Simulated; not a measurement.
# Sn3Se2S: what a guessed cell relaxes into, part 3 of 4

Where does this trial cell of Sn3Se2S go when cell and atoms are let free, and does the end survive a random kick?

DFT PBE, scalar-relativistic, plane waves, PAW. The steps go on from the part before.

### 9 Relaxation on the finer mesh (after the kick)

Changes to input.yaml since step 8:

```diff
@@ -21,3 +21,3 @@
 kpoints:
-  mp_grid: { grid: [4, 2, 2] }
+  mp_grid: { grid: [6, 4, 4] }
 hamiltonian:
@@ -25,4 +25,3 @@
 scf:
-  occupations: { method: gaussian, width: 0.1 }
-  lower_state_search: "off"
+  occupations: { method: gaussian, width: 0.02 }
 output:
@@ -31 +30,6 @@
   eigenvalues: true
+relax:
+  adjacent_minimum: "off"
+  f_tol: 0.01
+  max_steps: 80
+  cell: { stress_tol: 0.05 }
```

On the command line:

```bash
$ dft run input.yaml --threads 4 --pin off --max-ram 8192MiB --backend cpu --events-out ev --progress --plain --runs-dir out
```

Output:

```text
Warning: RAYON_NUM_THREADS=4 ignored (pool sized by the plan → 4); use --threads N
[... 10 set-up lines as earlier in the session ...]
Crystal: 12 atoms, lattice volume = 335.348 Å³
Basis set: ecut = 420 eV, 6529 PW (Γ), exchange–correlation on 60×120×128 points (8 copies of the dense FFT grid, shifted against one another)
Bands: 96, of which v1, the nominal top of the filled ones, is band 80 counted from 1 (79 counted from 0)
[... 1 set-up line as earlier in the session ...]
Space group: P1 (ITA 1), of the structure as read, at distance tolerance 6.9e-5 Å
k-points: 52 of 96 (time reversal used)
[... 10 set-up lines as earlier in the session ...]
SCF iter   1: F=—  HF=-59830.851830 eV  |F-HF|=—  |Δ(HF+E_count)|=         —  Δρ=1.20e-3  dr2=6.90e-3  ethr=1.77e-3  ⟨swp⟩=6.1  Hψ=18789  notcnv=0  defer=31
preconditioner: auto → Resta (q_TF=auto, 2.412 Å⁻¹)  ε∞=2.8  [insulator: Δε(μ)=0.533 eV  Ē_g=16.386 eV  σ=0.020 eV  W_gap=1.00  n_scr=78 (ndim 8)  ℏωp=22.2 eV  f_vac=0.008  D(μ)=0.00/eV (n_scr^D=0)  ε∞_Penn≈2.8]
SCF iter   2: F=—  HF=-59830.848096 eV  |F-HF|=—  |Δ(HF+E_count)|=   3.73e-3  Δρ=6.74e-4  dr2=1.52e-3  ethr=4.31e-6  ⟨swp⟩=2.1  Hψ=10257  notcnv=0  defer=497
SCF iter   3: F=—  HF=-59830.848628 eV  |F-HF|=—  |Δ(HF+E_count)|=   5.33e-4  Δρ=2.47e-4  dr2=2.12e-4  ethr=9.53e-7  ⟨swp⟩=2.0  Hψ=7609  notcnv=0  defer=497
SCF iter   4: F=—  HF=-59830.848782 eV  |F-HF|=—  |Δ(HF+E_count)|=   1.54e-4  Δρ=8.51e-5  dr2=2.60e-5  ethr=1.32e-7  ⟨swp⟩=2.0  Hψ=8649  notcnv=0  defer=497
SCF iter   5: F=—  HF=-59830.848746 eV  |F-HF|=—  |Δ(HF+E_count)|=   3.64e-5  Δρ=2.20e-5  dr2=2.08e-6  ethr=1.63e-8  ⟨swp⟩=2.0  Hψ=8649  notcnv=0  defer=497
SCF iter   6: F=—  HF=-59830.848746 eV  |F-HF|=—  |Δ(HF+E_count)|=   5.97e-7  Δρ=8.28e-6  dr2=2.79e-7  ethr=1.30e-9  ⟨swp⟩=2.0  Hψ=8649  notcnv=0  defer=497
SCF iter   7: F=-59830.848747 eV  HF=-59830.848747 eV  |F-HF|=1.82e-9  |Δ(HF+E_count)|=   3.16e-7  Δρ=2.37e-6  dr2=1.64e-8  ethr=6.25e-11  ⟨swp⟩=10.8  Hψ=23109  notcnv=0
SCF 1 converged in 7 iterations: F = -59830.848747 eV  dr2 = 1.64e-8
relax step   1: F+E_penalty+E_count = -59830.84874668 eV  Δ(F+E_penalty+E_count) = +0.000e0 eV  max|allowed force component| = 4.895e-2 eV/Å  Δτ_max = 0.0000 Å  P = -0.030 GPa  Ω = 335.348 Å³  (7 SCF iters, dr2 threshold 1.00e-7 eV, accepted)
Crystal: 12 atoms, lattice volume = 330.349 Å³
Basis set: ecut = 420 eV, 6431 PW (Γ), exchange–correlation on 60×120×128 points (8 copies of the dense FFT grid, shifted against one another)
[... 1 set-up line as earlier in the session ...]
Initial wavefunctions: those handed on with the density
iter 1 solved again at ethr=1.28e-5 eV; its pass at ethr=3.10e-3 eV (dr2=2.05e-2 eV) is discarded
SCF iter   1: F=—  HF=-59830.860599 eV  |F-HF|=—  |Δ(HF+E_count)|=         —  Δρ=2.11e-3  dr2=2.09e-2  ethr=1.28e-5  ⟨swp⟩=4.4  Hψ=26304  notcnv=0  defer=2
preconditioner: auto → Resta (q_TF=auto, 2.418 Å⁻¹)  ε∞=2.9  [insulator: Δε(μ)=0.495 eV  Ē_g=16.391 eV  σ=0.020 eV  W_gap=1.00  n_scr=78 (ndim 8)  ℏωp=22.4 eV  f_vac=0.006  D(μ)=0.00/eV (n_scr^D=0)  ε∞_Penn≈2.9]
SCF iter   2: F=—  HF=-59830.856013 eV  |F-HF|=—  |Δ(HF+E_count)|=   4.59e-3  Δρ=9.69e-4  dr2=2.78e-3  ethr=1.28e-5  ⟨swp⟩=2.4  Hψ=7896  notcnv=0  defer=19
SCF iter   3: F=—  HF=-59830.855660 eV  |F-HF|=—  |Δ(HF+E_count)|=   3.53e-4  Δρ=2.93e-4  dr2=2.68e-4  ethr=1.74e-6  ⟨swp⟩=2.6  Hψ=8196  notcnv=0  defer=19
SCF iter   4: F=—  HF=-59830.855665 eV  |F-HF|=—  |Δ(HF+E_count)|=   4.37e-6  Δρ=4.24e-5  dr2=6.34e-6  ethr=1.67e-7  ⟨swp⟩=2.3  Hψ=7147  notcnv=0  defer=19
SCF iter   5: F=—  HF=-59830.855590 eV  |F-HF|=—  |Δ(HF+E_count)|=   7.47e-5  Δρ=1.37e-5  dr2=7.89e-7  ethr=3.96e-9  ⟨swp⟩=2.0  Hψ=9133  notcnv=0  defer=19
SCF iter   6: F=-59830.855590 eV  HF=-59830.855590 eV  |F-HF|=7.00e-8  |Δ(HF+E_count)|=   3.19e-8  Δρ=5.62e-6  dr2=1.04e-7  ethr=9.98e-11  ⟨swp⟩=8.4  Hψ=24651  notcnv=0
SCF 2 converged in 6 iterations: F = -59830.855590 eV  dr2 = 1.04e-7
relax step   2: F+E_penalty+E_count = -59830.85558988 eV  Δ(F+E_penalty+E_count) = -6.843e-3 eV  max|allowed force component| = 6.115e-2 eV/Å  Δτ_max = 0.0562 Å  P = -0.081 GPa  Ω = 330.349 Å³  energy of the carried Pulay correction = +7.742e-4 eV  (6 SCF iters, dr2 threshold 1.60e-7 eV, accepted)
Crystal: 12 atoms, lattice volume = 330.111 Å³
Basis set: ecut = 420 eV, 6429 PW (Γ), exchange–correlation on 60×120×128 points (8 copies of the dense FFT grid, shifted against one another)
iter 1 solved again at ethr=4.41e-6 eV; its pass at ethr=3.10e-3 eV (dr2=7.05e-3 eV) is discarded
SCF iter   1: F=—  HF=-59830.859830 eV  |F-HF|=—  |Δ(HF+E_count)|=         —  Δρ=1.63e-3  dr2=7.06e-3  ethr=4.41e-6  ⟨swp⟩=3.5  Hψ=21231  notcnv=0
preconditioner: auto → Resta (q_TF=auto, 2.418 Å⁻¹)  ε∞=2.9  [insulator: Δε(μ)=0.504 eV  Ē_g=16.409 eV  σ=0.020 eV  W_gap=1.00  n_scr=78 (ndim 8)  ℏωp=22.4 eV  f_vac=0.005  D(μ)=0.00/eV (n_scr^D=0)  ε∞_Penn≈2.9]
SCF iter   2: F=—  HF=-59830.858254 eV  |F-HF|=—  |Δ(HF+E_count)|=   1.58e-3  Δρ=7.77e-4  dr2=1.29e-3  ethr=4.41e-6  ⟨swp⟩=2.9  Hψ=9585  notcnv=0
SCF iter   3: F=—  HF=-59830.858089 eV  |F-HF|=—  |Δ(HF+E_count)|=   1.65e-4  Δρ=1.75e-4  dr2=9.37e-5  ethr=8.03e-7  ⟨swp⟩=2.0  Hψ=9823  notcnv=0
SCF iter   4: F=—  HF=-59830.858053 eV  |F-HF|=—  |Δ(HF+E_count)|=   3.59e-5  Δρ=3.64e-5  dr2=6.87e-6  ethr=5.86e-8  ⟨swp⟩=2.0  Hψ=6236  notcnv=0
SCF iter   5: F=—  HF=-59830.858053 eV  |F-HF|=—  |Δ(HF+E_count)|=   3.73e-7  Δρ=9.96e-6  dr2=4.00e-7  ethr=4.29e-9  ⟨swp⟩=2.0  Hψ=9152  notcnv=0
SCF iter   6: F=-59830.858053 eV  HF=-59830.858053 eV  |F-HF|=1.14e-8  |Δ(HF+E_count)|=   1.39e-7  Δρ=3.28e-6  dr2=3.68e-8  ethr=1.46e-10  ⟨swp⟩=6.7  Hψ=20841  notcnv=0
SCF 3 converged in 6 iterations: F = -59830.858053 eV  dr2 = 3.68e-8
relax step   3: F+E_penalty+E_count = -59830.85805340 eV  Δ(F+E_penalty+E_count) = -2.464e-3 eV  max|allowed force component| = 3.165e-2 eV/Å  Δτ_max = 0.0346 Å  P = -0.007 GPa  Ω = 330.111 Å³  energy of the carried Pulay correction = +8.113e-4 eV  (6 SCF iters, dr2 threshold 2.34e-7 eV, accepted)
[... 11 lines left out ...]
relax step   4: F+E_penalty+E_count = -59830.85855075 eV  Δ(F+E_penalty+E_count) = -4.973e-4 eV  max|allowed force component| = 1.574e-2 eV/Å  Δτ_max = 0.0389 Å  P = +0.048 GPa  Ω = 329.362 Å³  energy of the carried Pulay correction = +9.284e-4 eV  (6 SCF iters, dr2 threshold 6.26e-8 eV, accepted)
[... 12 lines left out ...]
relax step   5: F+E_penalty+E_count = -59830.86008831 eV  Δ(F+E_penalty+E_count) = -1.538e-3 eV  max|allowed force component| = 6.879e-3 eV/Å  Δτ_max = 0.0163 Å  P = +0.014 GPa  Ω = 329.982 Å³  energy of the carried Pulay correction = +8.315e-4 eV  (6 SCF iters, dr2 threshold 1.52e-7 eV, accepted)
Basis set: ecut = 420 eV, 6453 PW (Γ), exchange–correlation on 60×120×120 points (8 copies of the dense FFT grid, shifted against one another)
[... 1 set-up line as earlier in the session ...]
iter 1 solved again at ethr=2.62e-7 eV; its pass at ethr=3.10e-3 eV (dr2=4.19e-4 eV) is discarded
SCF iter   1: F=—  HF=-59830.858941 eV  |F-HF|=—  |Δ(HF+E_count)|=         —  Δρ=9.62e-5  dr2=7.88e-7  ethr=2.62e-7  ⟨swp⟩=3.2  Hψ=31149  notcnv=0
preconditioner: auto → Resta (q_TF=auto, 2.418 Å⁻¹)  ε∞=2.9  [insulator: Δε(μ)=0.524 eV  Ē_g=16.409 eV  σ=0.020 eV  W_gap=1.00  n_scr=78 (ndim 8)  ℏωp=22.4 eV  f_vac=0.006  D(μ)=0.00/eV (n_scr^D=0)  ε∞_Penn≈2.9]
SCF iter   2: F=—  HF=-59830.859157 eV  |F-HF|=—  |Δ(HF+E_count)|=   2.17e-4  Δρ=4.86e-5  dr2=2.11e-7  ethr=4.93e-10  ⟨swp⟩=3.0  Hψ=9236  notcnv=0
SCF iter   3: F=—  HF=-59830.859285 eV  |F-HF|=—  |Δ(HF+E_count)|=   1.28e-4  Δρ=3.55e-6  dr2=3.74e-9  ethr=1.32e-10  ⟨swp⟩=2.0  Hψ=6296  notcnv=0
SCF iter   4: F=—  HF=-59830.859286 eV  |F-HF|=—  |Δ(HF+E_count)|=   6.18e-7  Δρ=4.05e-7  dr2=3.22e-10  ethr=2.34e-12  ⟨swp⟩=2.0  Hψ=9152  notcnv=0
iter 5 did not close the SCF: its close was put off for the readings that it lacked (scf_convergence_deferred on its scf_iter line)
SCF iter   5: F=-59830.859286 eV  HF=-59830.859286 eV  |F-HF|=4.37e-11  |Δ(HF+E_count)|=  5.38e-10  Δρ=1.01e-7  dr2=3.17e-11  ethr=1.00e-12  ⟨swp⟩=1.0  Hψ=4992  notcnv=0
SCF iter   6: F=-59830.859286 eV  HF=-59830.859286 eV  |F-HF|=2.91e-11  |Δ(HF+E_count)|=  2.91e-11  Δρ=4.06e-8  dr2=4.93e-12  ethr=1.00e-12  ⟨swp⟩=3.0  Hψ=15793  notcnv=0
SCF 6 converged in 6 iterations: F = -59830.859286 eV  dr2 = 4.93e-12
relax step   6: F+E_penalty+E_count = -59830.85928558 eV  Δ(F+E_penalty+E_count) = +8.027e-4 eV  max|allowed force component| = 6.947e-3 eV/Å  Δτ_max = 0.0000 Å  P = +0.014 GPa  Ω = 329.982 Å³  stress off target by 2.25e-2 GPa  SCF on the basis re-selected at this cell (its energy is not comparable with the rows above)  (6 SCF iters)
basis re-selected at this cell: Δ(F+E_penalty+E_count) = +8.027e-4 eV, ΔP = -0.001 GPa vs the last step (what re-selecting the basis moved, of the pressure what is left beyond the Pulay correction that the steps carried, after the strain that the cell walked since its last selection, with what the two solves' SCF thresholds leave and, on support functions, any second-order correction that the steps lacked; it is no measure of the basis error at this ecutwfc). The dense FFT grid was sized anew with the basis: this SCF ran on 30×60×60 points, the steps before it on 30×60×64, so part of this shift can come from that change (see relax.cell in the input reference). This SCF's stress stands 2.25e-2 GPa from its target on what of the cell is left free (relax.cell.stress_tol is 5.00e-2 GPa) and its largest allowed force component is 6.95e-3 eV/Å (relax.f_tol is 1.00e-2 eV/Å): within both
SCF converged after 6 iterations
Free energy (F): -59830.859286 eV
Harris-Foulkes:  -59830.859286 eV  (|F-HF|=2.91e-11)
Internal energy: -59830.859286 eV  (E = F + TS)
E sigma→0 (E₀):  -59830.859286 eV
Fermi energy:    8.134160 eV
--- Per-component energies (eV) ---
  E_band       = -2209.269867
  E_kinetic    = 1794.350909
  E_local      = -16872.155809  (includes V_loc(G=0)·N_el)
  E_nonlocal   = -2522.603706
  E_hartree    = 8885.984963
  E_xc         = -2908.228398
  E_vxc        = -1143.780172  (∫ρ·V_xc dr)
  E_paw        = -33646.039665  (= ΣΔE_a)
  E_vpaw       = -1237.048773  (= ΣTr[D̂ρ^β])
  E_aug_tail   = -0.002334  (compensation charges beyond the density's cutoff)
  E_ewald      = -14562.165246
  E_smearing   = -0.000000  (= −TS)
  E_closure    = 0.000000  (closes the sum)
  Σ components = -59830.859286   (vs F -59830.859286, Δ=0.00e0)
--- Forces (eV/Å), atoms counted from 1 ---
  atom   1  Sn     0.00169357    -0.00374425     0.00531741
  atom   2  Sn     0.00113939    -0.00345087     0.00038316
  atom   3  Sn     0.00088088     0.00332002    -0.00192325
  atom   4  Sn     0.00126460     0.00532007    -0.00524058
  atom   5  Sn     0.00075730     0.00055124    -0.00374437
  atom   6  Sn     0.00107970    -0.00323186     0.00265429
  atom   7  Se    -0.00076154     0.00542603    -0.00541262
  atom   8  Se    -0.00101633     0.00272010    -0.00325734
  atom   9  Se    -0.00122041    -0.00498745     0.00694713
  atom  10  Se    -0.00116552    -0.00378326     0.00311319
  atom  11  S     -0.00128177    -0.00207565     0.00395841
  atom  12  S     -0.00136938     0.00393581    -0.00279555
  max |Σ_I F_I| component: 5.02e-7 eV/Å
--- Stress (GPa, compression-positive) ---
        0.011752       0.005471       0.006367
        0.005471       0.018414      -0.000053
        0.006367      -0.000053       0.011056
  P = ⅓ Tr σ = 0.0137 GPa (0.137 kbar)
--- Band table (eV; the first three rows and the last of 52) ---
  k-point 0: bands = ["-39.3257", "-39.3255", "-39.3254", "-39.3252", "-39.3112", "-39.3109", "-39.2994", "-39.2990", "-39.2978", "-39.2973", "-39.2969", "-39.2965", "-39.2964", "-39.2962", "-39.2905", "-39.2897", "-39.2818", "-39.2808", "-39.2803", "-39.2793", "-13.3975", "-13.3957", "-13.3950", "-13.3906", "-13.3743", "-13.3736", "-13.3716", "-13.3665", "-13.3653", "-13.3631", "-13.3563", "-13.3461", "-13.3427", "-13.3407", "-13.3361", "-13.3333", "-13.3328", "-13.3304", "-13.3300", "-13.3292", "-13.3246", "-13.3167", "-13.3103", "-13.3071", "-13.3038", "-13.2976", "-13.2943", "-13.2794", "-13.2718", "-13.2667", "-5.5684", "-4.9655", "-4.9175", "-4.5641", "-4.3992", "-4.1609", "0.1834", "0.2897", "1.6982", "1.8063", "1.9190", "2.7189", "3.2359", "4.6219", "4.9454", "5.1721", "5.3247", "5.3325", "5.7454", "5.7893", "5.8095", "5.9810", "5.9958", "6.2809", "6.3120", "6.5314", "6.6743", "7.4512", "7.6311", "7.8115", "9.2833", "9.3684", "9.5081", "9.6233", "9.7945", "9.8930", "10.6245", "10.7065", "11.1767", "11.3655", "11.5945", "11.6866", "12.3901", "12.6382", "12.7308", "12.7491"]
  k-point 1: bands = ["-39.3257", "-39.3255", "-39.3254", "-39.3252", "-39.3112", "-39.3109", "-39.2994", "-39.2990", "-39.2978", "-39.2973", "-39.2969", "-39.2965", "-39.2964", "-39.2962", "-39.2905", "-39.2897", "-39.2818", "-39.2808", "-39.2803", "-39.2793", "-13.3974", "-13.3958", "-13.3949", "-13.3907", "-13.3755", "-13.3724", "-13.3716", "-13.3671", "-13.3654", "-13.3626", "-13.3559", "-13.3460", "-13.3431", "-13.3400", "-13.3356", "-13.3353", "-13.3328", "-13.3308", "-13.3292", "-13.3280", "-13.3251", "-13.3167", "-13.3105", "-13.3064", "-13.3045", "-13.2969", "-13.2948", "-13.2794", "-13.2718", "-13.2667", "-5.5141", "-5.1506", "-4.7906", "-4.5644", "-4.3700", "-4.1977", "0.2371", "0.5100", "1.3361", "1.5598", "2.1177", "2.7022", "3.5283", "4.6978", "4.9704", "5.0491", "5.1788", "5.1880", "5.4593", "5.7569", "5.8597", "5.9787", "6.0648", "6.2864", "6.3327", "6.8453", "6.9996", "7.1907", "7.4199", "7.8718", "9.1034", "9.4322", "9.6916", "9.9698", "10.1730", "10.3108", "10.3720", "10.9179", "11.0049", "11.1184", "11.2718", "11.8083", "12.0027", "12.2369", "12.9073", "12.9297"]
  k-point 2: bands = ["-39.3257", "-39.3255", "-39.3254", "-39.3252", "-39.3112", "-39.3109", "-39.2994", "-39.2990", "-39.2978", "-39.2973", "-39.2969", "-39.2965", "-39.2964", "-39.2962", "-39.2905", "-39.2897", "-39.2818", "-39.2808", "-39.2803", "-39.2793", "-13.3973", "-13.3959", "-13.3948", "-13.3909", "-13.3761", "-13.3716", "-13.3715", "-13.3677", "-13.3655", "-13.3621", "-13.3555", "-13.3460", "-13.3433", "-13.3394", "-13.3368", "-13.3348", "-13.3323", "-13.3319", "-13.3293", "-13.3269", "-13.3254", "-13.3167", "-13.3107", "-13.3056", "-13.3050", "-13.2964", "-13.2954", "-13.2794", "-13.2717", "-13.2668", "-5.3834", "-5.3389", "-4.7335", "-4.5701", "-4.2990", "-4.2741", "0.3563", "0.9660", "0.9970", "1.0963", "2.4305", "2.4402", "4.2012", "4.3489", "4.8902", "4.9258", "5.0806", "5.1977", "5.3077", "5.5651", "5.9126", "5.9577", "6.2759", "6.3565", "6.5522", "6.6114", "7.1356", "7.2793", "7.4246", "7.7630", "9.2756", "9.3639", "9.7745", "10.1855", "10.2124", "10.6447", "10.8311", "10.9273", "11.0228", "11.1273", "11.1720", "11.2639", "11.3052", "12.6317", "12.6892", "12.7184"]
  k-point 51: bands = ["-39.3257", "-39.3255", "-39.3254", "-39.3252", "-39.3111", "-39.3109", "-39.2994", "-39.2991", "-39.2977", "-39.2973", "-39.2969", "-39.2965", "-39.2963", "-39.2961", "-39.2905", "-39.2897", "-39.2818", "-39.2809", "-39.2802", "-39.2793", "-13.4066", "-13.4063", "-13.3842", "-13.3839", "-13.3829", "-13.3824", "-13.3647", "-13.3646", "-13.3592", "-13.3586", "-13.3509", "-13.3509", "-13.3444", "-13.3443", "-13.3392", "-13.3390", "-13.3317", "-13.3317", "-13.3194", "-13.3192", "-13.3172", "-13.3170", "-13.3075", "-13.3070", "-13.3055", "-13.3052", "-13.2814", "-13.2812", "-13.2710", "-13.2705", "-4.5703", "-4.5697", "-4.4361", "-4.4355", "-4.3212", "-4.3201", "0.4755", "0.4765", "1.3349", "1.3361", "1.4362", "1.4367", "3.8108", "3.8121", "3.8373", "3.8385", "4.7566", "4.7589", "4.7968", "4.7995", "5.6862", "5.6880", "5.8153", "5.8168", "5.9446", "5.9454", "6.2397", "6.2407", "7.0355", "7.0365", "9.3879", "9.3883", "10.3264", "10.3274", "10.7678", "10.7698", "11.3300", "11.3349", "11.5029", "11.5061", "11.9960", "11.9996", "12.3344", "12.3356", "12.9956", "12.9969"]
--- Relaxed structure (5 steps of the walk, 5 accepted, 1 SCFs on fresh bases) ---
  F+E_penalty+E_count = -59830.85928558 eV   max|allowed force component| = 6.947e-3 eV/Å   (the final SCF, on the basis selected at the relaxed cell)
  cell:  # Å, volume = 329.9819 Å³
    - [4.213465731550135, -0.006792289084547779, -0.002239876339935344]
    - [0.007873895642273927, 8.85900502529322, 0.05639681667575993]
    - [-0.0018136109719803957, 0.6534608766235102, 8.844422157524006]
  atoms:
    - { symbol: Sn, position: [0.7489500198978083, 0.4811220474044126, 0.2192461004887656] }
    - { symbol: Sn, position: [0.7490710703276966, 0.8001499035421038, 0.5433090034889402] }
    - { symbol: Sn, position: [0.7496295278602221, 0.13670836014939916, 0.8819638690914529] }
    - { symbol: Sn, position: [0.24902252483446227, 0.21953750382215081, 0.4814324091247828] }
    - { symbol: Sn, position: [0.2490783399367383, 0.5436355732450422, 0.8004768596901806] }
    - { symbol: Sn, position: [0.24954847525298748, 0.8823009771487536, 0.13704877049272857] }
    - { symbol: Se, position: [0.7505408565618895, 0.678851739166425, 0.9643475071444817] }
    - { symbol: Se, position: [0.7508647758990482, 0.014887453540633602, 0.3036658583596721] }
    - { symbol: Se, position: [0.2506029667970349, 0.9641298494027488, 0.678611303195454] }
    - { symbol: Se, position: [0.250944402478575, 0.3034748305179082, 0.014669970629506455] }
    - { symbol: S, position: [0.7508681368906219, 0.33129926637580814, 0.6440674891524153] }
    - { symbol: S, position: [0.250878903362915, 0.643902495784614, 0.33116085934161943] }
```

Wall time 5.2 min (4 threads of AMD EPYC 7R43 (Zen 3), shared host); peak memory 1.7 GiB.

Step by step:

| step | energy from step 1 (eV/cell) | largest force component (eV/Å) | pressure (GPa) | volume (Å³) |
| --- | --- | --- | --- | --- |
| 1 | 0.0000 | 0.0490 | -0.03 | 335.35 |
| 2 | -0.0068 | 0.0611 | -0.08 | 330.35 |
| 3 | -0.0093 | 0.0316 | -0.01 | 330.11 |
| 4 | -0.0098 | 0.0157 | 0.05 | 329.36 |
| 5 | -0.0113 | 0.0069 | 0.01 | 329.98 |
| 6 | -0.0105 | 0.0069 | 0.01 | 329.98 |

Step 1 is the start. Step 6 repeats the geometry before it on a plane-wave basis chosen anew for that cell, so its energy need not be comparable with the rows above.

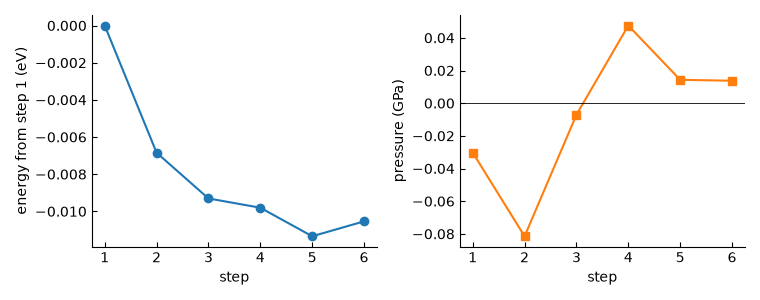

Energy and pressure along the relaxation.

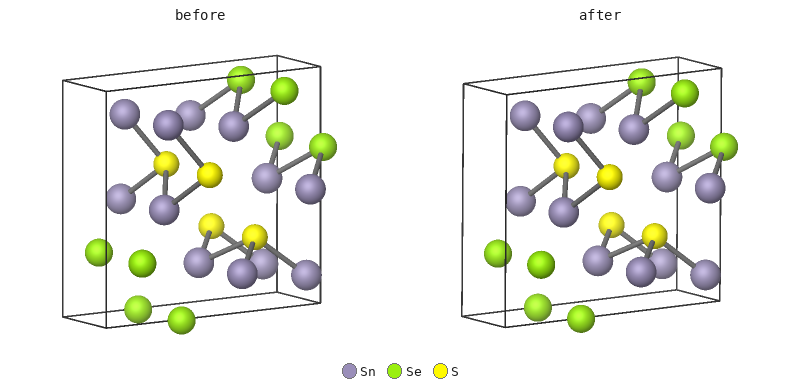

Before and after, at one scale.

|  | before | after | change |
| --- | --- | --- | --- |
| a (Å) | 4.222 | 4.213 | -0.2 % |
| b (Å) | 8.823 | 8.859 | +0.4 % |
| c (Å) | 9.021 | 8.869 | -1.7 % |
| α (°) | 86.23 | 85.41 | -0.9 % |
| β (°) | 89.98 | 90.05 | +0.1 % |
| γ (°) | 89.86 | 90.04 | +0.2 % |
| volume (Å³/atom) | 27.95 | 27.50 | -1.6 % |
| shortest distance (Å) | 2.613 | 2.616 | +0.1 % |
| space group (0.01 Å) | P1 | Cc | changed |

[end of part 3 of 4]
